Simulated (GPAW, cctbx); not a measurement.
# How the cutoff changes the density of Ga₂O₃

Ga₂O₃, monoclinic, space group C2/m (No. 12); a = 12.545 Å, b = 3.114 Å, c = 5.936 Å and β = 103.7°. Three structure factors of the conventional cell, by PBE in GPAW, with cutoffs from 300 eV to 750 eV on a 6 × 4 × 6 mesh. The cell and the atoms were relaxed with PBE first.

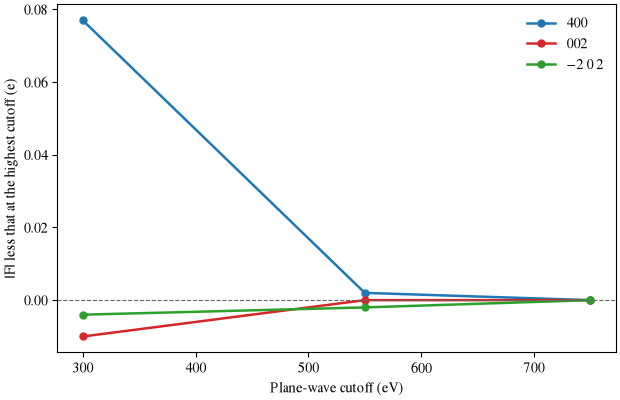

At 300 eV the worst of the three is off by 0.077 e from the last run. From 550 eV on, all three stay within 0.005 e of it. Bonding changes these structure factors by 1.04, 0.65 and 0.61 e.

Unless a measurement is named, the values are calculated.

Wall times of the underlying runs (Ga2O3), on shared hosts:

| program | run | level | atoms | k-mesh | cutoff | hardware | runs | wall time |
| --- | --- | --- | --- | --- | --- | --- | --- | --- |
| GPAW | SCF and density | PBE | 10 | 6×4×6 | 550 eV | 8 MPI ranks of Arm Neoverse V2 | 1 | 29 s |
| cctbx | structure factors | – | – | – | – | 1 thread of Arm Neoverse V2 | 3 | 0.28 to 0.3 s each |
| GPAW | SCF and density | PBE | 10 | 6×4×6 | 300 eV | 8 MPI ranks of Arm Neoverse V2 | 1 | 15 s |
| GPAW | SCF and density | PBE | 10 | 6×4×6 | 750 eV | 8 MPI ranks of Arm Neoverse V2 | 1 | 46 s |

Each time is that of one step. Some steps read the files of earlier runs, which need not all be listed here.
